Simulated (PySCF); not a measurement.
# C4H4F2: core binding energies at several levels of theory, part 3 of 4

PySCF 2.14.0. Atoms count from 0. Earlier steps stand in the parts before.

## 7. Core-electron binding energies: HF, X2C

Job settings and geometry (Å):

```
{"job": {"kind": "xps", "xc": "HF"}, "charge": 0, "multiplicity": 1}
C      1.859401    -0.312986     0.118452
C      0.611069    -0.248021    -0.364809
C     -0.527412     0.240200     0.389288
C     -1.768369     0.301396    -0.098042
F     -2.119960    -0.072303    -1.303912
F     -2.807150     0.742716     0.565390
H      2.685310    -0.686094    -0.490682
H      2.094341     0.004756     1.138712
H      0.415464    -0.576182    -1.391229
H     -0.393681     0.584974     1.416469
```

With the program's defaults for keys left out, this is: delta-SCF UKS HF, pcX-2 on the ionised atom, pcseg-1 elsewhere, spin-free X2C.

The program printed:

```text
ground state, core basis on atom 0 (C), 135 functions
  cycle   1  E = -352.63073185  |g| = 7.41e-01
  cycle   2  E = -352.73317047  |g| = 4.29e-01
  cycle   3  E = -352.76894935  |g| = 7.04e-02
  cycle   4  E = -352.77098623  |g| = 2.00e-02
  cycle   5  E = -352.77116350  |g| = 6.50e-03
  cycle   6  E = -352.77119335  |g| = 2.22e-03
  cycle   7  E = -352.77119693  |g| = 1.14e-03
  cycle   8  E = -352.77119762  |g| = 2.75e-04
  E(ground) = -352.77119762 Eh
hole in C 1s of atom 0
  cycle   1  E = -341.52597830  |g| = 1.49e+00
  cycle   2  E = -341.83687439  |g| = 8.87e-01
  cycle   3  E = -342.10124441  |g| = 1.18e-01
  cycle   4  E = -342.10912267  |g| = 3.54e-02
  cycle   5  E = -342.11041389  |g| = 2.17e-02
  cycle   6  E = -342.11144217  |g| = 1.37e-02
  cycle   7  E = -342.11200422  |g| = 9.71e-03
  cycle   8  E = -342.11248141  |g| = 7.05e-03
  cycle   9  E = -342.11290350  |g| = 4.23e-03
  cycle  10  E = -342.11303059  |g| = 3.22e-03
  cycle  11  E = -342.11311264  |g| = 2.52e-03
  cycle  12  E = -342.11318630  |g| = 1.49e-03
  cycle  13  E = -342.11321105  |g| = 7.40e-04
  cycle  14  E = -342.11321516  |g| = 3.37e-04
  E(ion) = -342.11321516 Eh   <S^2> = 0.9185   hole on atom = 1.000   binding energy = 290.018 eV
ground state, core basis on atom 1 (C), 135 functions
  cycle   1  E = -352.77292593  |g| = 2.73e-02
  cycle   2  E = -352.77300799  |g| = 5.93e-03
  cycle   3  E = -352.77301557  |g| = 3.46e-03
  cycle   4  E = -352.77301841  |g| = 4.46e-04
  E(ground) = -352.77301841 Eh
hole in C 1s of atom 1
  cycle   1  E = -341.51167707  |g| = 1.50e+00
  cycle   2  E = -341.81567095  |g| = 8.72e-01
  cycle   3  E = -342.06749688  |g| = 1.33e-01
  cycle   4  E = -342.07615298  |g| = 3.84e-02
  cycle   5  E = -342.07750779  |g| = 2.32e-02
  cycle   6  E = -342.07909493  |g| = 1.87e-02
  cycle   7  E = -342.08063986  |g| = 1.68e-02
  cycle   8  E = -342.08229928  |g| = 1.55e-02
  cycle   9  E = -342.08483447  |g| = 1.21e-02
  cycle  10  E = -342.08643201  |g| = 8.10e-03
  cycle  11  E = -342.08645190  |g| = 8.11e-03
  cycle  12  E = -342.08700981  |g| = 5.45e-03
  cycle  13  E = -342.08725379  |g| = 3.88e-03
  cycle  14  E = -342.08738939  |g| = 1.31e-03
  cycle  15  E = -342.08739270  |g| = 6.50e-04
  cycle  16  E = -342.08739231  |g| = 5.10e-04
  cycle  17  E = -342.08739386  |g| = 1.07e-04
  E(ion) = -342.08739386 Eh   <S^2> = 1.2373   hole on atom = 1.000   binding energy = 290.771 eV
ground state, core basis on atom 2 (C), 135 functions
  cycle   1  E = -352.77464564  |g| = 3.06e-02
  cycle   2  E = -352.77478294  |g| = 5.89e-03
  cycle   3  E = -352.77479476  |g| = 2.78e-03
  cycle   4  E = -352.77479701  |g| = 6.90e-04
  cycle   5  E = -352.77479730  |g| = 2.67e-04
  E(ground) = -352.77479730 Eh
hole in C 1s of atom 2
  cycle   1  E = -341.51341084  |g| = 1.50e+00
  cycle   2  E = -341.83271143  |g| = 8.43e-01
  cycle   3  E = -342.06566505  |g| = 1.34e-01
  cycle   4  E = -342.07370543  |g| = 3.83e-02
  cycle   5  E = -342.07480138  |g| = 2.06e-02
  cycle   6  E = -342.07581938  |g| = 1.47e-02
  cycle   7  E = -342.07656108  |g| = 1.14e-02
  cycle   8  E = -342.07736477  |g| = 9.55e-03
  cycle   9  E = -342.07804713  |g| = 7.78e-03
  cycle  10  E = -342.07850793  |g| = 7.19e-03
  cycle  11  E = -342.07885438  |g| = 6.92e-03
  cycle  12  E = -342.07937830  |g| = 6.45e-03
  cycle  13  E = -342.08033137  |g| = 3.94e-03
  cycle  14  E = -342.08049038  |g| = 1.45e-03
  cycle  15  E = -342.08050785  |g| = 6.58e-04
  cycle  16  E = -342.08050719  |g| = 3.95e-04
  E(ion) = -342.08050719 Eh   <S^2> = 1.1202   hole on atom = 1.000   binding energy = 291.006 eV
ground state, core basis on atom 3 (C), 135 functions
  cycle   1  E = -352.78432883  |g| = 4.14e-02
  cycle   2  E = -352.78459739  |g| = 1.35e-02
  cycle   3  E = -352.78463367  |g| = 5.49e-03
  cycle   4  E = -352.78464101  |g| = 6.87e-04
  cycle   5  E = -352.78464133  |g| = 2.26e-04
  E(ground) = -352.78464133 Eh
hole in C 1s of atom 3
  cycle   1  E = -341.34914438  |g| = 1.49e+00
  cycle   2  E = -341.59504448  |g| = 1.02e+00
  cycle   3  E = -341.92001625  |g| = 1.61e-01
  cycle   4  E = -341.93339536  |g| = 5.28e-02
  cycle   5  E = -341.93582013  |g| = 2.96e-02
  cycle   6  E = -341.93753585  |g| = 1.85e-02
  cycle   7  E = -341.93862586  |g| = 1.46e-02
  cycle   8  E = -341.93970324  |g| = 1.23e-02
  cycle   9  E = -341.94107189  |g| = 9.60e-03
  cycle  10  E = -341.94179678  |g| = 7.76e-03
  cycle  11  E = -341.94247460  |g| = 6.17e-03
  cycle  12  E = -341.94305187  |g| = 2.96e-03
  cycle  13  E = -341.94311813  |g| = 1.40e-03
  cycle  14  E = -341.94312613  |g| = 6.39e-04
  cycle  15  E = -341.94312741  |g| = 3.15e-04
  E(ion) = -341.94312741 Eh   <S^2> = 1.1766   hole on atom = 1.000   binding energy = 295.013 eV
ground state, core basis on atom 4 (F), 135 functions
  cycle   1  E = -352.82613700  |g| = 4.24e-02
  cycle   2  E = -352.82630521  |g| = 1.05e-02
  cycle   3  E = -352.82632557  |g| = 5.71e-03
  cycle   4  E = -352.82633116  |g| = 1.07e-03
  cycle   5  E = -352.82633190  |g| = 2.53e-04
  E(ground) = -352.82633190 Eh
hole in F 1s of atom 4
  cycle   1  E = -326.44737669  |g| = 2.56e+00
  cycle   2  E = -327.11589844  |g| = 1.16e+00
  cycle   3  E = -327.34234738  |g| = 9.26e-02
  cycle   4  E = -327.34542365  |g| = 3.13e-02
  cycle   5  E = -327.34594979  |g| = 1.37e-02
  cycle   6  E = -327.34618206  |g| = 4.68e-03
  cycle   7  E = -327.34620929  |g| = 1.65e-03
  cycle   8  E = -327.34621531  |g| = 1.23e-03
  cycle   9  E = -327.34621997  |g| = 1.20e-03
  cycle  10  E = -327.34622235  |g| = 1.22e-03
  cycle  11  E = -327.34620848  |g| = 1.10e-03
  cycle  12  E = -327.34618453  |g| = 8.23e-04
  cycle  13  E = -327.34617754  |g| = 6.74e-04
  cycle  14  E = -327.34617740  |g| = 5.56e-04
  cycle  15  E = -327.34617920  |g| = 3.45e-04
  E(ion) = -327.34617920 Eh   <S^2> = 0.7623   hole on atom = 1.000   binding energy = 693.350 eV
ground state, core basis on atom 5 (F), 135 functions
  cycle   1  E = -352.82596306  |g| = 7.02e-02
  cycle   2  E = -352.82638459  |g| = 3.86e-02
  cycle   3  E = -352.82660372  |g| = 4.20e-03
  cycle   4  E = -352.82660720  |g| = 5.71e-04
  cycle   5  E = -352.82660733  |g| = 2.23e-04
  E(ground) = -352.82660733 Eh
hole in F 1s of atom 5
  cycle   1  E = -326.44901638  |g| = 2.56e+00
  cycle   2  E = -327.11809491  |g| = 1.16e+00
  cycle   3  E = -327.34306921  |g| = 9.39e-02
  cycle   4  E = -327.34621265  |g| = 3.21e-02
  cycle   5  E = -327.34677730  |g| = 1.42e-02
  cycle   6  E = -327.34701608  |g| = 4.48e-03
  cycle   7  E = -327.34704309  |g| = 1.55e-03
  cycle   8  E = -327.34704880  |g| = 1.19e-03
  cycle   9  E = -327.34705361  |g| = 1.17e-03
  cycle  10  E = -327.34705514  |g| = 1.18e-03
  cycle  11  E = -327.34704130  |g| = 1.07e-03
  cycle  12  E = -327.34701523  |g| = 7.69e-04
  cycle  13  E = -327.34700987  |g| = 6.39e-04
  cycle  14  E = -327.34700959  |g| = 5.24e-04
  cycle  15  E = -327.34701109  |g| = 3.35e-04
  E(ion) = -327.34701109 Eh   <S^2> = 0.7624   hole on atom = 1.000   binding energy = 693.335 eV
```

Wall time 21 s (1 thread of Arm Neoverse V2, shared host); peak memory 0.5 GiB.

Binding energies by hole, beside the orbital energy of the ground state; the difference holds orbital relaxation and, for a density functional, its self-interaction error:

```
     hole  stands for                      environment          ΔSCF (eV)  −ε (eV)   ⟨S²⟩
C1s on C0          C0             terminal =CH2 carbon  290.02 (doubtful)    306.0  0.919
C1s on C1          C1                        alkene CH  290.77 (doubtful)    306.4  1.237
C1s on C2          C2                        alkene CH  291.01 (doubtful)    306.4  1.120
C1s on C3          C3  fully substituted alkene carbon  295.01 (doubtful)    311.2  1.177
F1s on F4          F4                 vinylic fluorine             693.35    717.8  0.762
F1s on F5          F5                 vinylic fluorine             693.34    717.8  0.762
```

Doubtful: the ion did not converge, its hole moved, or its ⟨S²⟩ is well above 0.75.

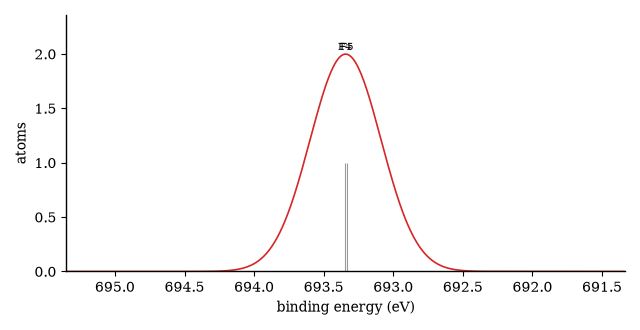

The F1s photoelectron lines, weighted by the number of atoms. Lines are broadened to a width of 0.60 eV (Gaussian).

## 8. X-ray photoelectron lines: SCAN, X2C

The job, as its differences from that of step 7:

```diff
@@ -1,2 +1,2 @@
-{"job": {"kind": "xps", "xc": "HF"}, "charge": 0, "multiplicity": 1}
+{"job": {"kind": "xps", "basis": "pcX-1"}, "charge": 0, "multiplicity": 1}
 C      1.859401    -0.312986     0.118452
```

Method: delta-SCF UKS SCAN, pcX-1 on the ionised atom, pcseg-1 elsewhere, spin-free X2C.

The program printed:

```text
ground state, core basis on atom 0 (C), 114 functions
  cycle   1  E = -354.40003851  |g| = 6.85e-01
  cycle   2  E = -354.09556271  |g| = 1.27e+00
  cycle   3  E = -354.48599689  |g| = 2.43e-01
  cycle   4  E = -354.50215085  |g| = 8.01e-02
  cycle   5  E = -354.50334188  |g| = 3.62e-02
  cycle   6  E = -354.50364346  |g| = 8.00e-03
  cycle   7  E = -354.50365119  |g| = 5.66e-03
  cycle   8  E = -354.50365860  |g| = 6.39e-04
  cycle   9  E = -354.50365905  |g| = 2.59e-04
  E(ground) = -354.50275607 Eh
hole in C 1s of atom 0
  cycle   1  E = -343.25896288  |g| = 1.50e+00
  cycle   2  E = -342.26766090  |g| = 1.91e+00
  cycle   3  E = -343.68214065  |g| = 5.32e-01
  cycle   4  E = -343.76396882  |g| = 3.53e-01
  cycle   5  E = -343.83577395  |g| = 1.09e-01
  cycle   6  E = -343.84106346  |g| = 4.19e-02
  cycle   7  E = -343.84190340  |g| = 1.21e-02
  cycle   8  E = -343.84195757  |g| = 5.74e-03
  cycle   9  E = -343.84197562  |g| = 1.92e-03
  cycle  10  E = -343.84197983  |g| = 1.53e-03
  cycle  11  E = -343.84198174  |g| = 5.45e-04
  cycle  12  E = -343.84198362  |g| = 4.00e-04
  E(ion) = -343.84150782 Eh   <S^2> = 0.7840   hole on atom = 1.000   binding energy = 290.107 eV
ground state, core basis on atom 1 (C), 114 functions
  cycle   1  E = -354.50331984  |g| = 6.01e-02
  cycle   2  E = -354.49943463  |g| = 1.30e-01
  cycle   3  E = -354.50420197  |g| = 1.05e-02
  cycle   4  E = -354.50421824  |g| = 7.60e-03
  cycle   5  E = -354.50423268  |g| = 2.26e-03
  cycle   6  E = -354.50423471  |g| = 6.49e-04
  cycle   7  E = -354.50423718  |g| = 1.97e-04
  E(ground) = -354.50332193 Eh
hole in C 1s of atom 1
  cycle   1  E = -343.23885758  |g| = 1.51e+00
  cycle   2  E = -342.47696650  |g| = 1.86e+00
  cycle   3  E = -343.69082899  |g| = 5.01e-01
  cycle   4  E = -343.75520876  |g| = 3.10e-01
  cycle   5  E = -343.79981089  |g| = 1.01e-01
  cycle   6  E = -343.80454150  |g| = 5.16e-02
  cycle   7  E = -343.80619304  |g| = 1.71e-02
  cycle   8  E = -343.80644851  |g| = 7.83e-03
  cycle   9  E = -343.80660297  |g| = 7.60e-03
  cycle  10  E = -343.80673913  |g| = 5.52e-03
  cycle  11  E = -343.80687283  |g| = 2.78e-03
  cycle  12  E = -343.80688533  |g| = 1.14e-03
  cycle  13  E = -343.80688981  |g| = 9.23e-04
  cycle  14  E = -343.80689115  |g| = 4.17e-04
  E(ion) = -343.80616689 Eh   <S^2> = 0.8571   hole on atom = 1.000   binding energy = 291.084 eV
ground state, core basis on atom 2 (C), 114 functions
  cycle   1  E = -354.50471625  |g| = 4.48e-02
  cycle   2  E = -354.50376501  |g| = 7.31e-02
  cycle   3  E = -354.50507808  |g| = 1.68e-02
  cycle   4  E = -354.50515715  |g| = 5.39e-03
  cycle   5  E = -354.50516635  |g| = 1.51e-03
  cycle   6  E = -354.50516660  |g| = 4.39e-04
  E(ground) = -354.50450693 Eh
hole in C 1s of atom 2
  cycle   1  E = -343.23901392  |g| = 1.51e+00
  cycle   2  E = -342.38321747  |g| = 1.93e+00
  cycle   3  E = -343.65995645  |g| = 5.85e-01
  cycle   4  E = -343.76437968  |g| = 3.09e-01
  cycle   5  E = -343.79989561  |g| = 8.71e-02
  cycle   6  E = -343.80229648  |g| = 4.67e-02
  cycle   7  E = -343.80361449  |g| = 1.25e-02
  cycle   8  E = -343.80376158  |g| = 5.63e-03
  cycle   9  E = -343.80385503  |g| = 4.58e-03
  cycle  10  E = -343.80390761  |g| = 4.20e-03
  cycle  11  E = -343.80398183  |g| = 2.77e-03
  cycle  12  E = -343.80404589  |g| = 1.81e-03
  cycle  13  E = -343.80406615  |g| = 1.36e-03
  cycle  14  E = -343.80406958  |g| = 9.14e-04
  cycle  15  E = -343.80406978  |g| = 3.09e-04
  E(ion) = -343.80453269 Eh   <S^2> = 0.8202   hole on atom = 1.000   binding energy = 291.161 eV
ground state, core basis on atom 3 (C), 114 functions
  cycle   1  E = -354.50307218  |g| = 4.44e-02
  cycle   2  E = -354.50164610  |g| = 8.43e-02
  cycle   3  E = -354.50343360  |g| = 1.29e-02
  cycle   4  E = -354.50347396  |g| = 6.66e-03
  cycle   5  E = -354.50348316  |g| = 2.10e-03
  cycle   6  E = -354.50348655  |g| = 5.07e-04
  cycle   7  E = -354.50348419  |g| = 1.50e-04
  E(ground) = -354.50269195 Eh
hole in C 1s of atom 3
  cycle   1  E = -343.07899714  |g| = 1.51e+00
  cycle   2  E = -338.44941527  |g| = 3.05e+00
  cycle   3  E = -342.95566891  |g| = 1.03e+00
  cycle   4  E = -343.48070226  |g| = 5.41e-01
  cycle   5  E = -343.64664191  |g| = 1.54e-01
  cycle   6  E = -343.65327017  |g| = 7.35e-02
  cycle   7  E = -343.65523686  |g| = 2.53e-02
  cycle   8  E = -343.65553785  |g| = 1.10e-02
  cycle   9  E = -343.65563803  |g| = 6.34e-03
  cycle  10  E = -343.65572206  |g| = 5.13e-03
  cycle  11  E = -343.65578072  |g| = 2.87e-03
  cycle  12  E = -343.65582009  |g| = 2.55e-03
  cycle  13  E = -343.65582983  |g| = 1.68e-03
  cycle  14  E = -343.65583555  |g| = 6.79e-04
  cycle  15  E = -343.65583809  |g| = 4.52e-04
  E(ion) = -343.65658938 Eh   <S^2> = 0.8336   hole on atom = 1.000   binding energy = 295.137 eV
ground state, core basis on atom 4 (F), 114 functions
  cycle   1  E = -354.50156137  |g| = 4.51e-02
  cycle   2  E = -354.50064301  |g| = 6.70e-02
  cycle   3  E = -354.50174271  |g| = 1.90e-02
  cycle   4  E = -354.50182534  |g| = 1.15e-02
  cycle   5  E = -354.50185469  |g| = 1.28e-03
  cycle   6  E = -354.50185619  |g| = 4.32e-04
  E(ground) = -354.50264060 Eh
hole in F 1s of atom 4
  cycle   1  E = -328.09838555  |g| = 2.57e+00
  cycle   2  E = -326.13414493  |g| = 2.64e+00
  cycle   3  E = -327.46348482  |g| = 1.50e+00
  cycle   4  E = -328.83810599  |g| = 5.17e-01
  cycle   5  E = -328.91458328  |g| = 3.29e-01
  cycle   6  E = -328.96901798  |g| = 1.46e-01
  cycle   7  E = -328.97946822  |g| = 2.86e-02
  cycle   8  E = -328.97980151  |g| = 1.47e-02
  cycle   9  E = -328.97987962  |g| = 3.70e-03
  cycle  10  E = -328.97988702  |g| = 2.73e-03
  cycle  11  E = -328.97989203  |g| = 1.12e-03
  cycle  12  E = -328.97989650  |g| = 1.02e-03
  cycle  13  E = -328.97990227  |g| = 9.97e-04
  cycle  14  E = -328.97991986  |g| = 9.18e-04
  cycle  15  E = -328.97993630  |g| = 8.04e-04
  cycle  16  E = -328.97994261  |g| = 7.02e-04
  cycle  17  E = -328.97995347  |g| = 4.56e-04
  E(ion) = -328.98700791 Eh   <S^2> = 0.7686   hole on atom = 1.000   binding energy = 694.316 eV
ground state, core basis on atom 5 (F), 114 functions
  cycle   1  E = -354.50158432  |g| = 3.80e-02
  cycle   2  E = -354.50140372  |g| = 4.09e-02
  cycle   3  E = -354.50163192  |g| = 1.53e-02
  cycle   4  E = -354.50166690  |g| = 3.72e-03
  cycle   5  E = -354.50166992  |g| = 6.84e-04
  cycle   6  E = -354.50166984  |g| = 3.04e-04
  E(ground) = -354.50239101 Eh
hole in F 1s of atom 5
  cycle   1  E = -328.09875435  |g| = 2.57e+00
  cycle   2  E = -326.03118186  |g| = 2.66e+00
  cycle   3  E = -327.42504487  |g| = 1.52e+00
  cycle   4  E = -328.85746396  |g| = 4.86e-01
  cycle   5  E = -328.90341513  |g| = 3.59e-01
  cycle   6  E = -328.97167641  |g| = 1.37e-01
  cycle   7  E = -328.98091339  |g| = 2.42e-02
  cycle   8  E = -328.98114835  |g| = 1.38e-02
  cycle   9  E = -328.98123719  |g| = 2.31e-03
  cycle  10  E = -328.98124218  |g| = 1.11e-03
  cycle  11  E = -328.98124421  |g| = 9.43e-04
  cycle  12  E = -328.98124637  |g| = 7.97e-04
  cycle  13  E = -328.98125043  |g| = 7.46e-04
  cycle  14  E = -328.98125913  |g| = 6.32e-04
  cycle  15  E = -328.98126894  |g| = 4.83e-04
  E(ion) = -328.98865182 Eh   <S^2> = 0.7604   hole on atom = 1.000   binding energy = 694.264 eV
```

Wall time 22 s (1 thread of Arm Neoverse V2, shared host); peak memory 0.5 GiB.

Binding energies by hole, beside the orbital energy of the ground state; the difference holds orbital relaxation and, for a density functional, its self-interaction error:

```
     hole  stands for                      environment          ΔSCF (eV)  −ε (eV)   ⟨S²⟩
C1s on C0          C0             terminal =CH2 carbon             290.11    273.6  0.784
C1s on C1          C1                        alkene CH  291.08 (doubtful)    274.2  0.857
C1s on C2          C2                        alkene CH             291.16    274.2  0.820
C1s on C3          C3  fully substituted alkene carbon             295.14    278.5  0.834
F1s on F4          F4                 vinylic fluorine             694.32    668.0  0.769
F1s on F5          F5                 vinylic fluorine             694.26    668.0  0.760
```

Doubtful: the ion did not converge, its hole moved, or its ⟨S²⟩ is well above 0.75.

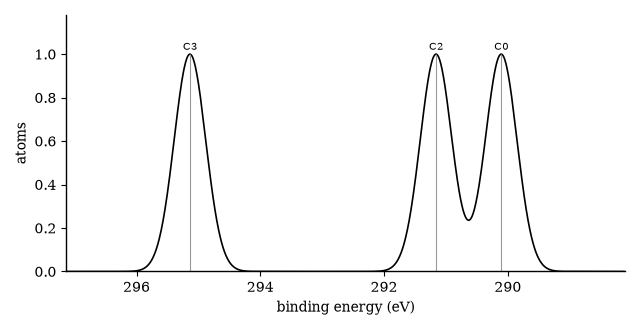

The C1s photoelectron lines, weighted by the number of atoms. Only 3 of the 4 C atoms are covered by sound results. Lines are broadened to a width of 0.60 eV (Gaussian).

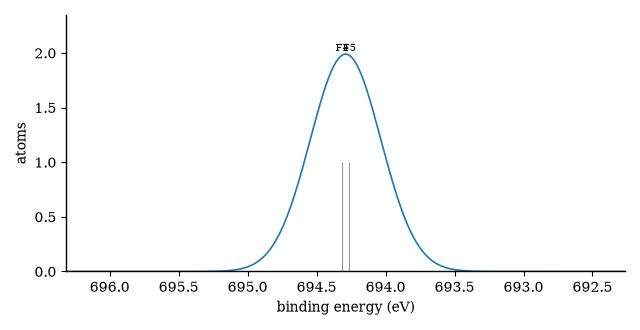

The F1s photoelectron lines, weighted by the number of atoms. Lines are broadened to a width of 0.60 eV (Gaussian).

[end of part 3 of 4]
